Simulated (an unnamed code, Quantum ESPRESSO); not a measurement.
# Rh chain with a O atom bridging one bond: ballistic transmission, part 2 of 5

Wanted: the transmission near the Fermi level and the conductance of this junction: Rh chain with a O atom bridging one bond.

Quantum ESPRESSO 7.5; plane-wave DFT, PBE, GBRV ultrasoft pseudopotentials; cross-check by the unnamed code with PAW datasets.

So far. Step 2 (SCF with pw.x): The run needed 26 iterations to bring the estimated error under 1e-07 Ry; the largest force on any atom, held or free, is 9.14 eV/Å.

## (3) Transmission with pwcond.x

Level of this step: transmission by pwcond, lead and junction from one cell; plane-wave DFT, PBE, GBRV ultrasoft pseudopotentials (Quantum ESPRESSO).

prefixt takes both regions from one run: the lead from 0 to bdl, the scattering region from bdl to bds (units of alat). ikind = 1 puts the same lead on both sides. The program's T_tot counts both spins in a run without spin; the tables below give T per spin.

cond.in reads:

```
&inputcond
  outdir = './out'
  prefixt = 'scf'
  tran_file = 'cond.dat'
  bdl = 0.6133333333
  bds = 4.3200000000
  ikind = 1
  ewind = 4.0
  epsproj = 1e-05
  nz1 = 7
  energy0 = 2.0
  denergy = -0.1
/
1
  0.00000000 0.00000000 1.00000000
41
```

The run is started by

```console
> OMP_NUM_THREADS=1 mpirun -n 4 pwcond.x -in cond.in > cond.out
```

Log:

```text
[banner, memory and clock lines left out]
Program PWCOND v.7.5 starts

          URL

     ./out/scf.save/

     IMPORTANT: XC functional enforced from input :
     Exchange-correlation= PBE
                           (   1   4   3   4   0   0   0)
     Any further DFT definition will be discarded
     Please, verify this is what you really want

     negative rho (up, down):  7.394E-01 0.000E+00
     Reading collected, re-writing distributed wavefunctions

===== INPUT FILE containing all the regions =====

     GEOMETRY:

     lattice parameter (alat)  =      14.1729  a.u.
     the volume                =   12298.8396 (a.u.)^3
     the cross section         =     200.8724 (a.u.)^2
     l of the unit cell        =       4.3200 (alat)
     number of atoms/cell      =           15
     number of atomic types    =            2

     crystal axes: (cart. coord. in units of alat)
               a(1) = (  1.0000  0.0000  0.0000 )
               a(2) = (  0.0000  1.0000  0.0000 )
               a(3) = (  0.0000  0.0000  4.3200 )

   Cartesian axes

     site n.     atom                  positions (alat units)
          1        Rh     tau(  1)=(  0.5000  0.5000  4.3200  )
          2        Rh     tau(  2)=(  0.5000  0.5000  0.3067  )
          3        Rh     tau(  3)=(  0.5000  0.5000  0.6133  )
          4        Rh     tau(  4)=(  0.5000  0.5000  0.9200  )
          5        Rh     tau(  5)=(  0.5000  0.5000  1.2267  )
          6        Rh     tau(  6)=(  0.5000  0.5000  1.5333  )
          7        Rh     tau(  7)=(  0.5000  0.5000  1.8400  )
          8        O      tau(  8)=(  0.6447  0.5000  2.0067  )
          9        Rh     tau(  9)=(  0.5000  0.5000  2.1733  )
         10        Rh     tau( 10)=(  0.5000  0.5000  2.4800  )
         11        Rh     tau( 11)=(  0.5000  0.5000  2.7867  )
         12        Rh     tau( 12)=(  0.5000  0.5000  3.0933  )
         13        Rh     tau( 13)=(  0.5000  0.5000  3.4000  )
         14        Rh     tau( 14)=(  0.5000  0.5000  3.7067  )
         15        Rh     tau( 15)=(  0.5000  0.5000  4.0133  )

     nr1s                      =           54
     nr2s                      =           54
     nr3s                      =          240
     nr1sx                     =           54
     nr2sx                     =           54
     nr3sx                     =          240
     nr1                       =           60
     nr2                       =           60
     nr3                       =          256
     nr1x                      =           60
     nr2x                      =           60
     nr3x                      =          256

 _______________________________
  Radii of nonlocal spheres:

     type       ibeta     ang. mom.          radius (alat units)
       Rh         1         0                    0.1782
       Rh         2         0                    0.1782
       Rh         3         1                    0.1782
       Rh         4         1                    0.1782
       Rh         5         2                    0.1782
       Rh         6         2                    0.1782
       Rh         7         2                    0.1782
       O          1         0                    0.0884
       O          2         0                    0.0884
       O          3         1                    0.0884
       O          4         1                    0.0884
       O          5         2                    0.0884
----- General information -----

--- T calc. with identical leads (ikind=1) ---

     nrx                       =           54
     nry                       =           54
     nz1                       =            7

     energy0               =         2.0E+00
     denergy               =        -1.0E-01
     nenergy               =         41
     ecut2d                =         3.4E+01
     ewind                 =         4.0E+00
     epsproj               =         1.0E-05

     number of k_|| points=    1
                       cryst. coord.
        k(    1) = (   0.0000000   0.0000000), wk =   1.0000000
----- Information about left/right lead -----

     nocros                   =           23
     noins                    =           23
     norb                     =           69
     norbf                    =          312
     nrz                      =           34

      iorb      type   ibeta   ang. mom.   m       position (alat)
        1        1       1        0        1   taunew(   1)=(  0.5000  0.5000  0.0000)
        2        1       2        0        1   taunew(   2)=(  0.5000  0.5000  0.0000)
        3        1       3        1        1   taunew(   3)=(  0.5000  0.5000  0.0000)
        4        1       3        1        2   taunew(   4)=(  0.5000  0.5000  0.0000)
        5        1       3        1        3   taunew(   5)=(  0.5000  0.5000  0.0000)
        6        1       4        1        1   taunew(   6)=(  0.5000  0.5000  0.0000)
        7        1       4        1        2   taunew(   7)=(  0.5000  0.5000  0.0000)
        8        1       4        1        3   taunew(   8)=(  0.5000  0.5000  0.0000)
        9        1       5        2        1   taunew(   9)=(  0.5000  0.5000  0.0000)
       10        1       5        2        2   taunew(  10)=(  0.5000  0.5000  0.0000)
       11        1       5        2        3   taunew(  11)=(  0.5000  0.5000  0.0000)
       12        1       5        2        4   taunew(  12)=(  0.5000  0.5000  0.0000)
       13        1       5        2        5   taunew(  13)=(  0.5000  0.5000  0.0000)
       14        1       6        2        1   taunew(  14)=(  0.5000  0.5000  0.0000)
       15        1       6        2        2   taunew(  15)=(  0.5000  0.5000  0.0000)
       16        1       6        2        3   taunew(  16)=(  0.5000  0.5000  0.0000)
       17        1       6        2        4   taunew(  17)=(  0.5000  0.5000  0.0000)
       18        1       6        2        5   taunew(  18)=(  0.5000  0.5000  0.0000)
       19        1       7        2        1   taunew(  19)=(  0.5000  0.5000  0.0000)
       20        1       7        2        2   taunew(  20)=(  0.5000  0.5000  0.0000)
       21        1       7        2        3   taunew(  21)=(  0.5000  0.5000  0.0000)
       22        1       7        2        4   taunew(  22)=(  0.5000  0.5000  0.0000)
       23        1       7        2        5   taunew(  23)=(  0.5000  0.5000  0.0000)
       24        1       1        0        1   taunew(  24)=(  0.5000  0.5000  0.3067)
       25        1       2        0        1   taunew(  25)=(  0.5000  0.5000  0.3067)
       26        1       3        1        1   taunew(  26)=(  0.5000  0.5000  0.3067)
       27        1       3        1        2   taunew(  27)=(  0.5000  0.5000  0.3067)
[...]
296        1       4        1        2   taunew( 296)=(  0.5000  0.5000  3.7067)
      297        1       4        1        3   taunew( 297)=(  0.5000  0.5000  3.7067)
      298        1       5        2        1   taunew( 298)=(  0.5000  0.5000  3.7067)
      299        1       5        2        2   taunew( 299)=(  0.5000  0.5000  3.7067)
      300        1       5        2        3   taunew( 300)=(  0.5000  0.5000  3.7067)
      301        1       5        2        4   taunew( 301)=(  0.5000  0.5000  3.7067)
      302        1       5        2        5   taunew( 302)=(  0.5000  0.5000  3.7067)
      303        1       6        2        1   taunew( 303)=(  0.5000  0.5000  3.7067)
      304        1       6        2        2   taunew( 304)=(  0.5000  0.5000  3.7067)
      305        1       6        2        3   taunew( 305)=(  0.5000  0.5000  3.7067)
      306        1       6        2        4   taunew( 306)=(  0.5000  0.5000  3.7067)
      307        1       6        2        5   taunew( 307)=(  0.5000  0.5000  3.7067)
      308        1       7        2        1   taunew( 308)=(  0.5000  0.5000  3.7067)
      309        1       7        2        2   taunew( 309)=(  0.5000  0.5000  3.7067)
      310        1       7        2        3   taunew( 310)=(  0.5000  0.5000  3.7067)
      311        1       7        2        4   taunew( 311)=(  0.5000  0.5000  3.7067)
      312        1       7        2        5   taunew( 312)=(  0.5000  0.5000  3.7067)
 ngper, shell number =          545          70
 ngper, n2d =          545         193
---  E-Ef =    2.0000000  k =    0.0000000   0.0000000
---  ie =          1  ik =          1
 Nchannels of the left tip =            1
 Right moving states:
   k1(2pi/a)   k2(2pi/a)   E-Ef (eV)
  -0.3562886   0.0000053   2.0000000
 Left moving states:
   k1(2pi/a)   k2(2pi/a)   E-Ef (eV)
   0.3562886   0.0000053   2.0000000

 to transmit
 Band j to band i transmissions and reflections:
    j         i     |T_ij|^2    |R_ij|^2

    1 -->     1     0.99993     0.00008
   Total T_j, R_j =    0.99993  0.00008

E-Ef(ev), T(x2 spins) =    2.0000000   1.9998696
---  E-Ef =    1.9000000  k =    0.0000000   0.0000000
---  ie =          2  ik =          1
 Nchannels of the left tip =            1
 Right moving states:
   k1(2pi/a)   k2(2pi/a)   E-Ef (eV)
  -0.3653160   0.0000057   1.9000000
 Left moving states:
   k1(2pi/a)   k2(2pi/a)   E-Ef (eV)
   0.3653160   0.0000057   1.9000000

 to transmit
 Band j to band i transmissions and reflections:
    j         i     |T_ij|^2    |R_ij|^2

    1 -->     1     0.94941     0.05061
   Total T_j, R_j =    0.94941  0.05061

E-Ef(ev), T(x2 spins) =    1.9000000   1.8988197
---  E-Ef =    1.8000000  k =    0.0000000   0.0000000
---  ie =          3  ik =          1
 Nchannels of the left tip =            1
 Right moving states:
   k1(2pi/a)   k2(2pi/a)   E-Ef (eV)
  -0.3745654   0.0000060   1.8000000
 Left moving states:
   k1(2pi/a)   k2(2pi/a)   E-Ef (eV)
   0.3745654   0.0000060   1.8000000

 to transmit
 Band j to band i transmissions and reflections:
    j         i     |T_ij|^2    |R_ij|^2

    1 -->     1     0.85271     0.14732
   Total T_j, R_j =    0.85271  0.14732

E-Ef(ev), T(x2 spins) =    1.8000000   1.7054172
[... further energies and points left out ...]
---  E-Ef =   -1.8000000  k =    0.0000000   0.0000000
---  ie =         39  ik =          1
 Nchannels of the left tip =            2
 Right moving states:
   k1(2pi/a)   k2(2pi/a)   E-Ef (eV)
  -0.4849210  -0.0000057  -1.8000000
  -0.4990930  -0.0000281  -1.8000000
 Left moving states:
   k1(2pi/a)   k2(2pi/a)   E-Ef (eV)
   0.4849211  -0.0000057  -1.8000000
   0.4990930  -0.0000281  -1.8000000

 to transmit
 Band j to band i transmissions and reflections:
    j         i     |T_ij|^2    |R_ij|^2

    1 -->     1     0.49321     0.08941
    1 -->     2     0.36420     0.05318
   Total T_j, R_j =    0.85741  0.14259

    2 -->     1     0.36648     0.05318
    2 -->     2     0.38868     0.19166
   Total T_j, R_j =    0.75516  0.24484

E-Ef(ev), T(x2 spins) =   -1.8000000   3.2251280
---  E-Ef =   -1.9000000  k =    0.0000000   0.0000000
---  ie =         40  ik =          1
 Nchannels of the left tip =            3
 Right moving states:
   k1(2pi/a)   k2(2pi/a)   E-Ef (eV)
   0.4861646  -0.0000273  -1.9000000
   0.4869925  -0.0000006  -1.9000000
  -0.4940816  -0.0000062  -1.9000000
 Left moving states:
   k1(2pi/a)   k2(2pi/a)   E-Ef (eV)
  -0.4861645  -0.0000273  -1.9000000
  -0.4869925  -0.0000006  -1.9000000
   0.4940815  -0.0000062  -1.9000000

 to transmit
 Band j to band i transmissions and reflections:
    j         i     |T_ij|^2    |R_ij|^2

    1 -->     1     0.41016     0.14760
    1 -->     2     0.00000     0.00000
    1 -->     3     0.32574     0.11650
   Total T_j, R_j =    0.73590  0.26410

    2 -->     1     0.00000     0.00000
    2 -->     2     0.03807     0.96192
    2 -->     3     0.00000     0.00000
   Total T_j, R_j =    0.03807  0.96193

    3 -->     1     0.38124     0.11645
    3 -->     2     0.00000     0.00000
    3 -->     3     0.48713     0.01518
   Total T_j, R_j =    0.86837  0.13163

E-Ef(ev), T(x2 spins) =   -1.9000000   3.2846783
---  E-Ef =   -2.0000000  k =    0.0000000   0.0000000
---  ie =         41  ik =          1
 Nchannels of the left tip =            3
 Right moving states:
   k1(2pi/a)   k2(2pi/a)   E-Ef (eV)
   0.4706467  -0.0000275  -2.0000000
   0.4714210  -0.0000006  -2.0000000
   0.4972421  -0.0000057  -2.0000000
 Left moving states:
   k1(2pi/a)   k2(2pi/a)   E-Ef (eV)
  -0.4706466  -0.0000275  -2.0000000
  -0.4714210  -0.0000006  -2.0000000
  -0.4972421  -0.0000057  -2.0000000

 to transmit
 Band j to band i transmissions and reflections:
    j         i     |T_ij|^2    |R_ij|^2

    1 -->     1     0.43820     0.07263
    1 -->     2     0.00000     0.00000
    1 -->     3     0.39704     0.09212
   Total T_j, R_j =    0.83525  0.16475

    2 -->     1     0.00000     0.00000
    2 -->     2     0.02366     0.97633
    2 -->     3     0.00000     0.00000
   Total T_j, R_j =    0.02367  0.97633

    3 -->     1     0.26899     0.09213
    3 -->     2     0.00000     0.00000
    3 -->     3     0.42079     0.21808
   Total T_j, R_j =    0.68979  0.31021

E-Ef(ev), T(x2 spins) =   -2.0000000   3.0973939
   T_tot     2.00000      0.19999E+01
   T_tot     1.90000      0.18988E+01
   T_tot     1.80000      0.17054E+01
   T_tot     1.70000      0.15314E+01
   T_tot     1.60000      0.14048E+01
   T_tot     1.50000      0.13233E+01
   T_tot     1.40000      0.12791E+01
   T_tot     1.30000      0.12668E+01
   T_tot     1.20000      0.12901E+01
   T_tot     1.10000      0.19020E+01
   T_tot     1.00000      0.21671E+01
   T_tot     0.90000      0.26671E+01
   T_tot     0.80000      0.30574E+01
   T_tot     0.70000      0.33273E+01
   T_tot     0.60000      0.36611E+01
   T_tot     0.50000      0.39722E+01
   T_tot     0.40000      0.42733E+01
   T_tot     0.30000      0.45794E+01
   T_tot     0.20000      0.48842E+01
   T_tot     0.10000      0.51651E+01
   T_tot    -0.00000      0.53376E+01
   T_tot    -0.10000      0.66362E+01
   T_tot    -0.20000      0.64664E+01
   T_tot    -0.30000      0.64797E+01
   T_tot    -0.40000      0.64285E+01
   T_tot    -0.50000      0.65664E+01
   T_tot    -0.60000      0.69800E+01
   T_tot    -0.70000      0.73149E+01
   T_tot    -0.80000      0.68340E+01
   T_tot    -0.90000      0.58012E+01
   T_tot    -1.00000      0.58543E+01
   T_tot    -1.10000      0.59322E+01
   T_tot    -1.20000      0.58855E+01
   T_tot    -1.30000      0.58399E+01
   T_tot    -1.40000      0.53363E+01
   T_tot    -1.50000      0.39639E+01
   T_tot    -1.60000      0.33958E+01
   T_tot    -1.70000      0.35565E+01
   T_tot    -1.80000      0.32251E+01
   T_tot    -1.90000      0.32847E+01
   T_tot    -2.00000      0.30974E+01

Note: The following floating-point exceptions are signalling: IEEE_UNDERFLOW_FLAG
Note: The following floating-point exceptions are signalling: IEEE_UNDERFLOW_FLAG
Note: The following floating-point exceptions are signalling: IEEE_UNDERFLOW_FLAG
Note: The following floating-point exceptions are signalling: IEEE_UNDERFLOW_FLAG
```

Numbers from this step:

| Property | Result |
| --- | --- |
| lead channels at the Fermi level, one spin | 4 |
| transmission at the Fermi level, one spin | 2.669 |
| conductance | 2.669 G₀ |

Per spin. The open channels by energy, zero at the Fermi level:

```tsv
energy (eV)	open channels
-2.00	3
-1.70	3
-1.40	3
-1.10	5
-0.80	6
-0.50	6
-0.20	6
0.00	4
0.20	4
0.50	4
0.80	4
1.10	3
1.40	1
1.70	1
2.00	1
```

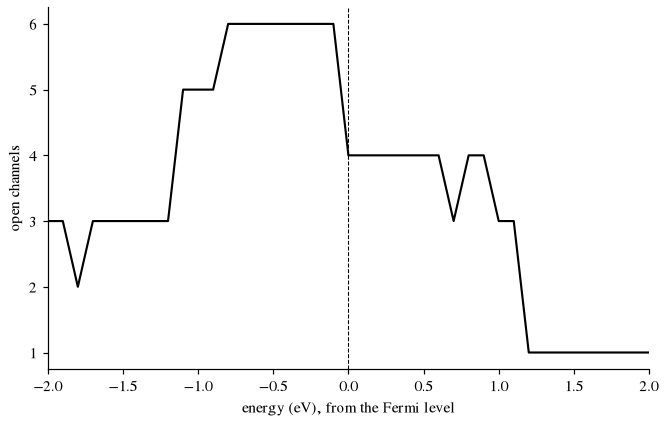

Open channels against energy.

Per spin. The transmission by energy, zero at the Fermi level:

```tsv
energy (eV)	transmission
-2.000	1.55
-1.500	1.98
-1.000	2.93
-0.700	3.66
-0.500	3.28
0.000	2.67
0.500	1.99
1.000	1.08
1.500	0.662
2.000	1.000
```

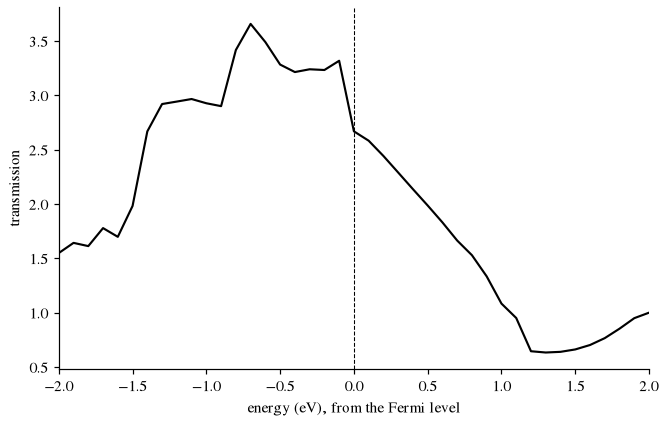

Transmission, plotted against energy.

The run is unpolarised; a magnetic state was not tried, may lie lower and would change T.

At no point does T exceed the number of channels. That doesn't clear the run: at some energies its lead has fewer channels than the second code's.

(Part 2 of 5 ends here.)

[Logs are printed without paths, hosts, clocks, repeated set-up lines and the standing remarks that a program may print on its own settings, such as how far it seeks lower states.]

[Hosts, paths, dates, database ids (printed as entryN), source tags and the programs' standing remarks are cut or masked in the printed files.]

[Maps of the electrostatic potential energy from the unnamed code leave out the sawtooth potential of an applied field or a dipole correction, so their vacuum need not be flat; planar profiles and work functions include it.]
